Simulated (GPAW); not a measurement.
## Screening of a field by Mo2NO2 MXene monolayer

Aim: the dipole that a field along the normal induces in Mo2NO2 MXene monolayer.

Main program and level: GPAW 26.7.0; GPAW, PAW setups; layer in a repeated cell with vacuum, relaxation of atoms and in-plane cell, in the first sound run; inputs show where later runs differ.

### Step 1. The starting structure

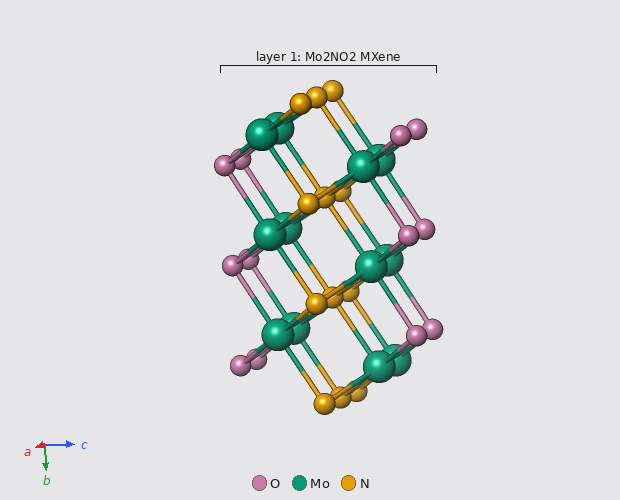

The cell as given, from the side, with the c axis across the page (oxygen pink, molybdenum teal, nitrogen orange). 2×3×1 cells are drawn. Some periodic images of atoms are drawn too.

The cell holds 5 atoms: 2 O, 2 Mo and 1 N. Its edges and angles: a = 2.953 Å, b = 2.953 Å, c = 20.592 Å, α = 90.0°, β = 90.0°, γ = 120.0°. Vacuum lies along c.

### Step 2. Relaxation

The atoms are relaxed first, since the surface dipole, and with it the work function, follows the positions of the outer layers.

Input file run.py:

```python
import json
import numpy as np
from ase import Atoms
from ase.filters import FrechetCellFilter
from ase.optimize import BFGS
from gpaw import GPAW, PW

slab = Atoms(
    ['O', 'Mo', 'N', 'Mo', 'O'],
    positions=[
        [-0.00000, 1.70505, 8.00000],
        [1.47662, 0.85253, 9.13089],
        [0.00000, 0.00000, 10.29616],
        [-0.00000, 1.70505, 11.46143],
        [1.47662, 0.85253, 12.59232]],
    cell=[[2.95324, 0.0, 0.0], [-1.47662, 2.55758, 0.0], [0.0, 0.0, 20.5923]],
    pbc=[True, True, True])

slab.calc = GPAW(mode=PW(600), xc='PBE', kpts={'size': (12, 12, 1), 'gamma': True},
                 occupations={'name': 'fermi-dirac', 'width': 0.05}, nbands='160%',
                 convergence={'density': 1e-05}, maxiter=200,
                 symmetry={'tolerance': 1e-3}, txt='slab.txt')
result = {}
# The in-plane cell is free; stress needs a cell that repeats along all three vectors
path = []
opt = BFGS(FrechetCellFilter(slab, mask=[1, 1, 0, 0, 0, 1]), maxstep=0.2)
opt.attach(lambda: path.append((slab.get_potential_energy(), slab.positions.tolist(), slab.get_forces().tolist())))
result['relaxed'] = bool(opt.run(fmax=0.02, steps=45))
result['path'] = path
result['cell'] = slab.cell.tolist()
print('in-plane lattice', slab.cell.cellpar().round(4)[[0, 1, 5]])
energy = slab.get_potential_energy()
fermi = slab.calc.get_fermi_level()
v = slab.calc.get_electrostatic_potential().mean((0, 1)) - fermi
n = slab.calc.get_pseudo_density().mean((0, 1))
L = slab.cell[2, 2]
z = np.arange(len(v)) * L / len(v)
low, high = slab.positions[:, 2].min(), slab.positions[:, 2].max()
below, above = np.interp([low - 5.8, high + 5.8], z, v)
slopes = [np.interp(x, z, np.gradient(v, z)) for x in (low - 5.8, high + 5.8)]
eps = np.array([[slab.calc.get_eigenvalues(k, s) for k in range(len(slab.calc.get_ibz_k_points()))]
                for s in range(slab.calc.get_number_of_spins())]) - fermi
top, bottom = eps[eps < 0].max(), eps[eps > 0].min()
dipole = slab.get_dipole_moment()[2]
print(f'energy {energy:.4f} eV, Fermi level {fermi:.4f} eV, dipole {dipole:.5f} e A')
print(f'potential 5.8 A off the faces, from the Fermi level: lower {below:.4f} eV, upper {above:.4f} eV')
print(f'slope of the potential there: lower {slopes[0]:.5f}, upper {slopes[1]:.5f} eV/A')
print(f'nearest levels on the mesh: {top:.4f} and {bottom:.4f} eV')
print('magnetic moment', round(slab.get_magnetic_moment(), 3))
result.update(energy=energy, fermi=fermi, dipole=dipole, below=below, above=above, slopes=slopes, edges=[top, bottom],
              z=z.tolist(), v=v.tolist(), n=n.tolist(), positions=slab.positions.tolist(),
              forces=slab.get_forces(apply_constraint=False).tolist(), moments=slab.get_magnetic_moments().tolist())
json.dump(result, open('result.json', 'w'))
```

Run with:

```sh
> OMP_NUM_THREADS=1 OPENBLAS_NUM_THREADS=1 python run.py
```

The log of the run:

```text
Step          Energy          fmax
BFGS:    0      -45.582986        1.193368
BFGS:    1      -45.659789        0.929012
BFGS:    2      -45.792537        0.356084
BFGS:    3      -45.809526        0.222183
BFGS:    4      -45.814629        0.094592
BFGS:    5      -45.814463        0.069609
BFGS:    6      -45.812858        0.121962
BFGS:    7      -45.805816        0.365577
BFGS:    8      -45.733649        2.915582
BFGS:    9      -45.612151        3.460834
BFGS:   10      -45.826158        2.428586
BFGS:   11      -45.943986        0.988262
BFGS:   12      -45.975113        0.493645
BFGS:   13      -45.948287        0.309417
BFGS:   14      -45.979772        0.082929
BFGS:   15      -45.974385        0.010835
in-plane lattice [  2.8135   2.8135 120.    ]
energy -45.9609 eV, Fermi level -0.4143 eV, dipole 0.00033 e A
potential 5.8 A off the faces, from the Fermi level: lower 7.0040 eV, upper 7.0025 eV
slope of the potential there: lower 0.00008, upper 0.00072 eV/A
nearest levels on the mesh: -0.0179 and 0.0070 eV
magnetic moment 0.0
```

Run time: 24 min. Hardware: 1 thread of Arm Neoverse V1, shared host; peak memory 0.41 GiB.

This run has no spin polarisation, although Mo can carry a moment.

Numbers from this step:

```
dipole along the normal                    : 3.29e-4 e·Å
levels nearest the Fermi level on the mesh : -0.01787, 0.007029 eV from the Fermi level
```

The electrostatic potential energy of an electron (without an applied field's), less the Fermi level, planar mean oscillates, so the rows of the table below give means over windows of 1.8 Å about each position, cut where the curve ends. Its maxima inside the range that stand out by 2 % of the span (Å: eV): 8.0: -8.67, 9.8: -5.96, 10.8: -5.96, 12.6: -8.68. Its minima: 7.6: -12.4, 8.8: -30.5, 10.3: -14.8, 11.8: -30.5, 13.0: -12.4.

Electrostatic potential energy of an electron (without an applied field's), less the Fermi level, planar mean against z; means over each step:

| z (Å) | electrostatic potential energy of an electron (without an applied field's), less the Fermi level, planar mean (eV) |
| --- | --- |
| 0.90 | 7.00 |
| 2.70 | 7.00 |
| 4.50 | 7.00 |
| 6.30 | 6.02 |
| 8.10 | -15.4 |
| 9.90 | -12.0 |
| 11.70 | -18.2 |
| 13.50 | -0.770 |
| 15.30 | 6.98 |
| 17.10 | 7.00 |
| 18.90 | 7.00 |

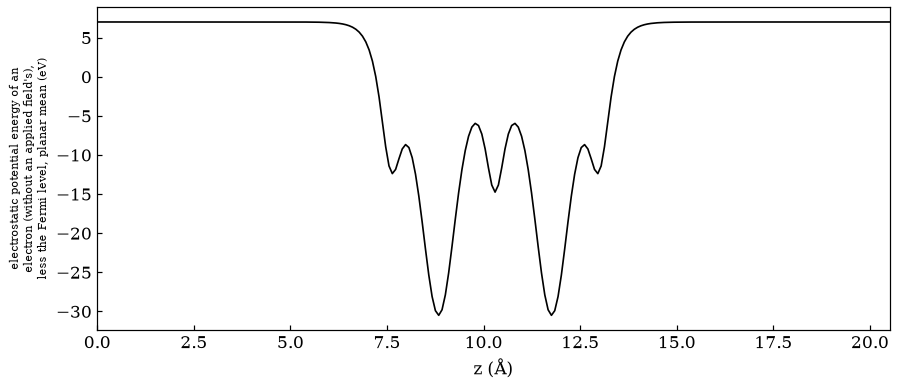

Electrostatic potential energy of an electron (without an applied field's), less the Fermi level, planar mean, plotted against z.

The pseudo valence density, planar mean oscillates, so the rows of the table below give means over windows of 2 Å about each position, cut where the curve ends. Its maxima inside the range that stand out by 2 % of the span (Å: e/Å³): 7.6: 1.06, 8.8: 1.98, 10.3: 0.813, 11.8: 1.98, 13.0: 1.06. Its minima: 8.1: 0.767, 9.6: 0.539, 11.0: 0.539, 12.5: 0.767.

Table of pseudo valence density, planar mean by z; means over each step:

| z (Å) | pseudo valence density, planar mean (e/Å³) |
| --- | --- |
| 4 | 2.1e-5 |
| 6 | 0.0362 |
| 8 | 1.07 |
| 10 | 0.775 |
| 12 | 1.16 |
| 14 | 0.242 |
| 16 | 1.7e-4 |

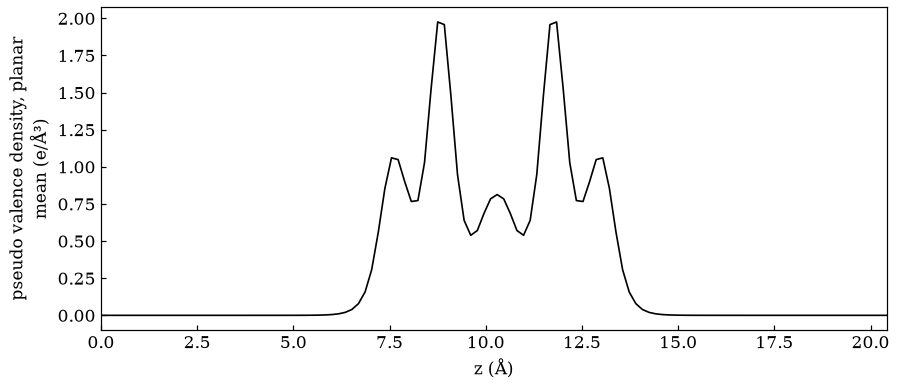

Pseudo valence density, planar mean against z.

The relaxation lowered the energy of the cell by 0.394 eV (energies extrapolated to zero smearing; the optimiser's log prints free energies). The largest force left on a free atom is 0.011 eV/Å.

### Step 3. Plane waves, PBE

With the geometry fixed, the planar mean of the potential gives the vacuum level on each side.

This step: GPAW, PAW setups; slab in vacuum (GPAW 26.7.0).

The cell differs from the one that the last finished run ended in (c 20.592 → 21.392 Å).

run.py, as its differences from that of step 2:

```diff
@@ -3,4 +3,2 @@
 from ase import Atoms
-from ase.filters import FrechetCellFilter
-from ase.optimize import BFGS
 from gpaw import GPAW, PW
@@ -10,23 +8,16 @@
     positions=[
-        [-0.00000, 1.70505, 8.00000],
-        [1.47662, 0.85253, 9.13089],
-        [0.00000, 0.00000, 10.29616],
-        [-0.00000, 1.70505, 11.46143],
-        [1.47662, 0.85253, 12.59232]],
-    cell=[[2.95324, 0.0, 0.0], [-1.47662, 2.55758, 0.0], [0.0, 0.0, 20.5923]],
-    pbc=[True, True, True])
+        [-0.00000, 1.62434, 8.00000],
+        [1.40673, 0.81218, 9.23244],
+        [0.00000, 0.00000, 10.69614],
+        [-0.00000, 1.62434, 12.15984],
+        [1.40673, 0.81218, 13.39228]],
+    cell=[[2.81345, -0.0, 0.0], [-1.40673, 2.43652, 0.0], [0.0, 0.0, 21.3923]],
+    pbc=[True, True, False])
 
-slab.calc = GPAW(mode=PW(600), xc='PBE', kpts={'size': (12, 12, 1), 'gamma': True},
+slab.calc = GPAW(mode=PW(500), xc='PBE', kpts={'size': (12, 12, 1), 'gamma': True},
                  occupations={'name': 'fermi-dirac', 'width': 0.05}, nbands='160%',
                  convergence={'density': 1e-05}, maxiter=200,
+                 poissonsolver={'dipolelayer': 'xy'},
                  symmetry={'tolerance': 1e-3}, txt='slab.txt')
 result = {}
-# The in-plane cell is free; stress needs a cell that repeats along all three vectors
-path = []
-opt = BFGS(FrechetCellFilter(slab, mask=[1, 1, 0, 0, 0, 1]), maxstep=0.2)
-opt.attach(lambda: path.append((slab.get_potential_energy(), slab.positions.tolist(), slab.get_forces().tolist())))
-result['relaxed'] = bool(opt.run(fmax=0.02, steps=45))
-result['path'] = path
-result['cell'] = slab.cell.tolist()
-print('in-plane lattice', slab.cell.cellpar().round(4)[[0, 1, 5]])
 energy = slab.get_potential_energy()
```

The log of the run:

```text
energy -44.8554 eV, Fermi level -0.6469 eV, dipole -0.00033 e A
potential 5.8 A off the faces, from the Fermi level: lower 6.9886 eV, upper 6.9968 eV
slope of the potential there: lower 0.00084, upper -0.00084 eV/A
nearest levels on the mesh: -0.0191 and 0.0079 eV
magnetic moment 0.0
```

Elapsed: 52 s, on 1 thread; peak memory 0.22 GiB.

This step gave:

```yaml
dipole_along_the_normal: -3.32e-4 e·Å
levels_nearest_the_fermi_level_on_the_mesh: -0.01912, 0.007873 eV from the Fermi level
upper_work_function: 6.997 eV
lower_work_function: 6.989 eV
```

The electrostatic potential energy of an electron (without an applied field's), less the Fermi level, planar mean oscillates, so the rows of the table below give means over windows of 1.81 Å about each position, cut where the curve ends. Its maxima inside the range that stand out by 2 % of the span (Å: eV): 8.4: -8.70, 10.2: -6.01, 11.2: -6.01, 13.0: -8.69. Its minima: 8.0: -12.4, 9.3: -30.4, 10.7: -14.8, 12.1: -30.4, 13.4: -12.4.

Electrostatic potential energy of an electron (without an applied field's), less the Fermi level, planar mean against z; means over each step:

| z (Å) | electrostatic potential energy of an electron (without an applied field's), less the Fermi level, planar mean (eV) |
| --- | --- |
| 0.91 | 6.99 |
| 2.71 | 6.99 |
| 4.52 | 6.99 |
| 6.33 | 6.74 |
| 8.14 | -9.01 |
| 9.95 | -16.1 |
| 11.76 | -17.6 |
| 13.57 | -4.00 |
| 15.38 | 6.92 |
| 17.20 | 6.99 |
| 19.00 | 7.00 |
| 20.81 | 7.00 |

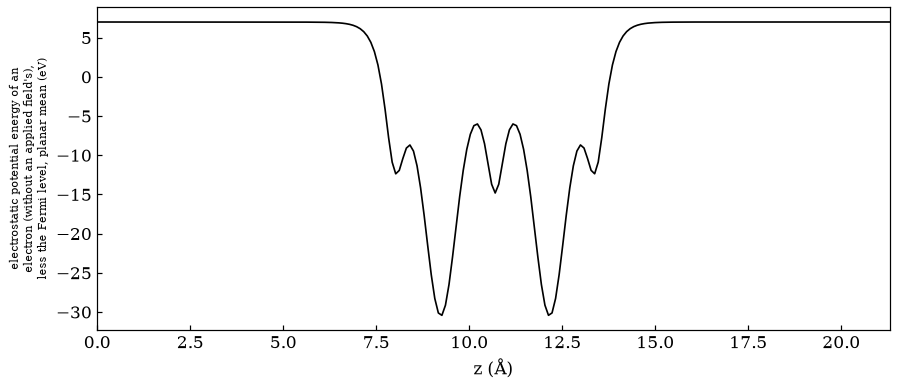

Electrostatic potential energy of an electron (without an applied field's), less the Fermi level, planar mean against z.

The pseudo valence density, planar mean oscillates, so the rows of the table below give means over windows of 2 Å about each position, cut where the curve ends. Its maxima inside the range that stand out by 2 % of the span (Å: e/Å³): 8.0: 1.08, 9.2: 2.00, 10.7: 0.808, 12.2: 2.00, 13.4: 1.08. Its minima: 8.6: 0.751, 10.1: 0.548, 11.3: 0.548, 12.8: 0.751.

The pseudo valence density, planar mean by z; means over each step:

| z (Å) | pseudo valence density, planar mean (e/Å³) |
| --- | --- |
| 4 | 7.3e-6 |
| 6 | 0.00767 |
| 8 | 0.730 |
| 10 | 1.02 |
| 12 | 1.09 |
| 14 | 0.435 |
| 16 | 7.5e-4 |
| 18 | 2.2e-6 |

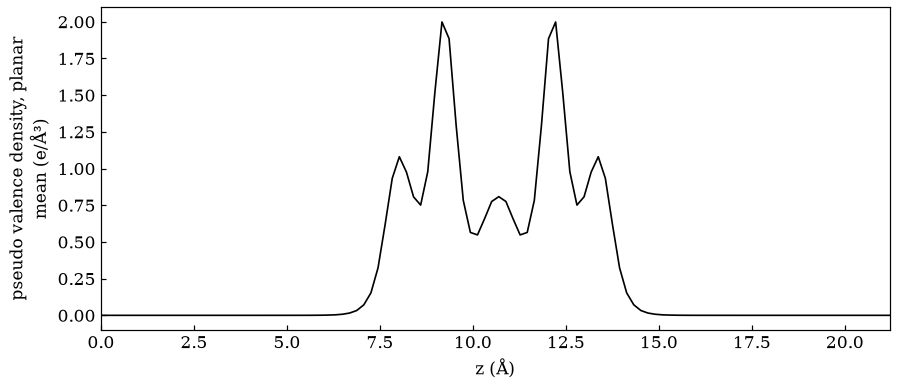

Pseudo valence density, planar mean, plotted against z.

The potential is flat to 8.4e-4 eV/Å where it is read, so the vacuum is wide enough.

### Step 4. Field on

A uniform field along the normal polarises the slab; the atoms stay fixed, so this is the electronic response alone.

run.py, as its differences from that of step 3:

```diff
@@ -4,2 +4,3 @@
 from gpaw import GPAW, PW
+from gpaw.external import ConstantElectricField
 
@@ -20,2 +21,3 @@
                  poissonsolver={'dipolelayer': 'xy'},
+                 external=ConstantElectricField(-0.2, [0, 0, 1]),
                  symmetry={'tolerance': 1e-3}, txt='slab.txt')
```

The log of the run:

```text
energy -44.8604 eV, Fermi level -0.6476 eV, dipole -0.04909 e A
potential 5.8 A off the faces, from the Fermi level: lower 6.3458 eV, upper 7.6417 eV
slope of the potential there: lower 0.00083, upper -0.00083 eV/A
nearest levels on the mesh: -0.0190 and 0.0078 eV
magnetic moment 0.0
```

It took 3.9 min on 1 thread; peak memory 0.45 GiB.

This step gave:

```yaml
dipole_along_the_normal: -0.04909 e·Å
levels_nearest_the_fermi_level_on_the_mesh: -0.01896, 0.007812 eV from the Fermi level
potential_below_the_slab_the_applied_field_s_own_ramp_left_out: 6.346 eV from the Fermi level
potential_above_the_slab_the_applied_field_s_own_ramp_left_out: 7.642 eV from the Fermi level
```

The electrostatic potential energy of an electron (without an applied field's), less the Fermi level, planar mean oscillates, so the rows of the table below give means over windows of 1.81 Å about each position, cut where the curve ends. Its maxima inside the range that stand out by 2 % of the span (Å: eV): 8.4: -9.14, 10.2: -6.11, 11.2: -5.92, 13.0: -8.24. Its minima: 8.0: -12.9, 9.3: -30.7, 10.7: -14.8, 12.1: -30.1, 13.4: -11.9.

Electrostatic potential energy of an electron (without an applied field's), less the Fermi level, planar mean against z; means over each step:

| z (Å) | electrostatic potential energy of an electron (without an applied field's), less the Fermi level, planar mean (eV) |
| --- | --- |
| 0.91 | 6.41 |
| 2.71 | 6.35 |
| 4.52 | 6.34 |
| 6.33 | 6.10 |
| 8.14 | -9.49 |
| 9.95 | -16.3 |
| 11.76 | -17.4 |
| 13.57 | -3.47 |
| 15.38 | 7.56 |
| 17.20 | 7.64 |
| 19.00 | 7.64 |
| 20.81 | 7.59 |

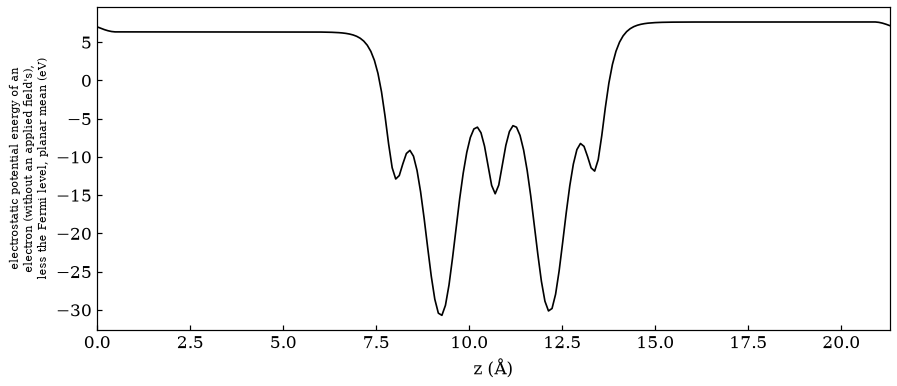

Electrostatic potential energy of an electron (without an applied field's), less the Fermi level, planar mean against z.

Force by atom:

| atom | x (eV/Å) | y (eV/Å) | z (eV/Å) | size |
| --- | --- | --- | --- | --- |
| O1 | -0.0002 | 0.0003 | 0.0920 | 0.0920 |
| Mo2 | 0.0001 | -0.0002 | -0.0711 | 0.0711 |
| N3 | 0.0000 | 0.0000 | -0.0121 | 0.0121 |
| Mo4 | -0.0002 | 0.0003 | -0.0200 | 0.0200 |
| O5 | 0.0001 | -0.0003 | 0.0091 | 0.0091 |

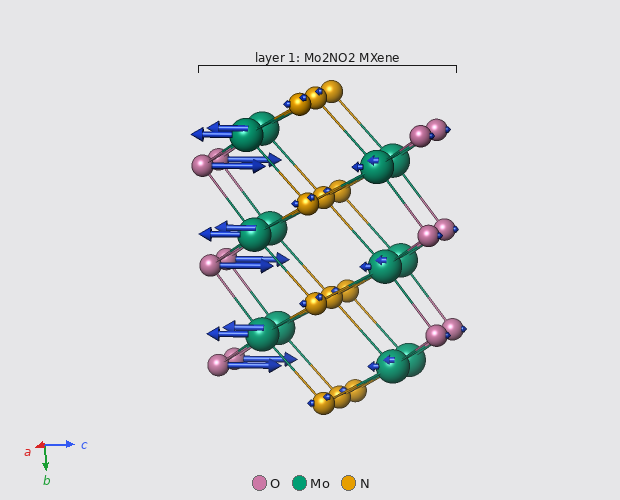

Force as arrows, the longest 0.0920 eV/Å. 2×3×1 cells are drawn. Some periodic images of atoms are drawn too.

The dipole is now -0.0491 e Å, against -3.3e-4 in the run without a field.

### Step 5. Field on

run.py, as its differences from that of step 4:

```diff
@@ -21,3 +21,3 @@
                  poissonsolver={'dipolelayer': 'xy'},
-                 external=ConstantElectricField(-0.2, [0, 0, 1]),
+                 external=ConstantElectricField(-0.1, [0, 0, 1]),
                  symmetry={'tolerance': 1e-3}, txt='slab.txt')
```

The log of the run:

```text
energy -44.8568 eV, Fermi level -0.6470 eV, dipole -0.02454 e A
potential 5.8 A off the faces, from the Fermi level: lower 6.6691 eV, upper 7.3168 eV
slope of the potential there: lower 0.00083, upper -0.00083 eV/A
nearest levels on the mesh: -0.0190 and 0.0078 eV
magnetic moment 0.0
```

Run time: 4.2 min. Hardware: 1 thread; peak memory 0.45 GiB.

Numbers from this step:

```yaml
dipole_along_the_normal: -0.02454 e·Å
levels_nearest_the_fermi_level_on_the_mesh: -0.01901, 0.007795 eV from the Fermi level
potential_below_the_slab_the_applied_field_s_own_ramp_left_out: 6.669 eV from the Fermi level
potential_above_the_slab_the_applied_field_s_own_ramp_left_out: 7.317 eV from the Fermi level
```

The electrostatic potential energy of an electron (without an applied field's), less the Fermi level, planar mean oscillates, so the rows of the table below give means over windows of 1.81 Å about each position, cut where the curve ends. Its maxima inside the range that stand out by 2 % of the span (Å: eV): 8.4: -8.92, 10.2: -6.06, 11.2: -5.97, 13.0: -8.47. Its minima: 8.0: -12.6, 9.3: -30.6, 10.7: -14.8, 12.1: -30.3, 13.4: -12.1.

Table of electrostatic potential energy of an electron (without an applied field's), less the Fermi level, planar mean by z; means over each step:

| z (Å) | electrostatic potential energy of an electron (without an applied field's), less the Fermi level, planar mean (eV) |
| --- | --- |
| 0.91 | 6.70 |
| 2.71 | 6.67 |
| 4.52 | 6.67 |
| 6.33 | 6.42 |
| 8.14 | -9.25 |
| 9.95 | -16.2 |
| 11.76 | -17.5 |
| 13.57 | -3.74 |
| 15.38 | 7.24 |
| 17.20 | 7.31 |
| 19.00 | 7.32 |
| 20.81 | 7.29 |

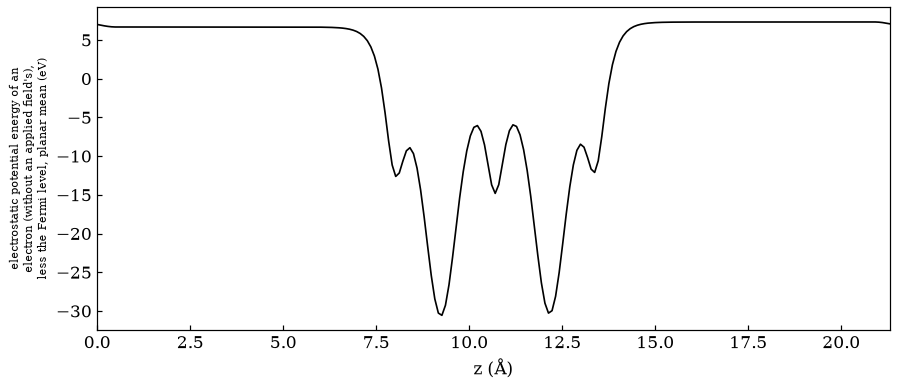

Electrostatic potential energy of an electron (without an applied field's), less the Fermi level, planar mean against z.

Force by atom:

| atom | x (eV/Å) | y (eV/Å) | z (eV/Å) | size |
| --- | --- | --- | --- | --- |
| O1 | -0.0002 | 0.0003 | 0.0673 | 0.0673 |
| Mo2 | 0.0001 | -0.0002 | -0.0485 | 0.0485 |
| N3 | 0.0000 | 0.0000 | -0.0063 | 0.0063 |
| Mo4 | -0.0002 | 0.0003 | 0.0022 | 0.0023 |
| O5 | 0.0001 | -0.0003 | -0.0166 | 0.0166 |

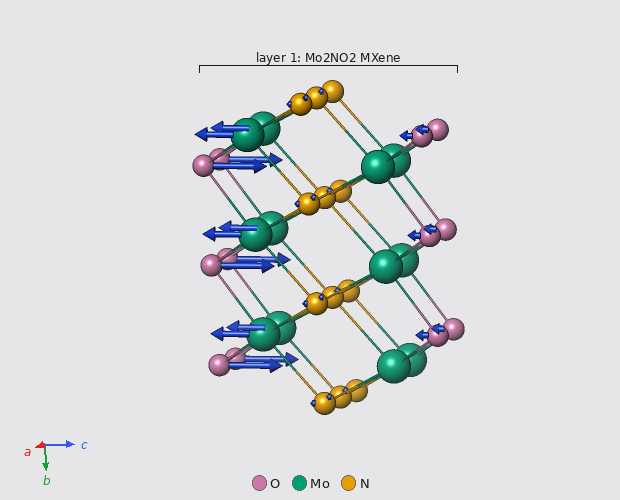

Force as arrows, the longest 0.0673 eV/Å. 2×3×1 cells are drawn. Some periodic images of atoms are drawn too.

The dipole is now -0.0245 e Å, against -3.3e-4 in the run without a field.

(Continued in part 2 of 2.)

[Logs are printed without paths, hosts, clocks, repeated set-up lines and the standing remarks that a program may print on its own settings, such as how far it seeks lower states.]

[Hosts, paths, dates, database ids (printed as entryN), source tags and the programs' standing remarks are cut or masked in the printed files.]
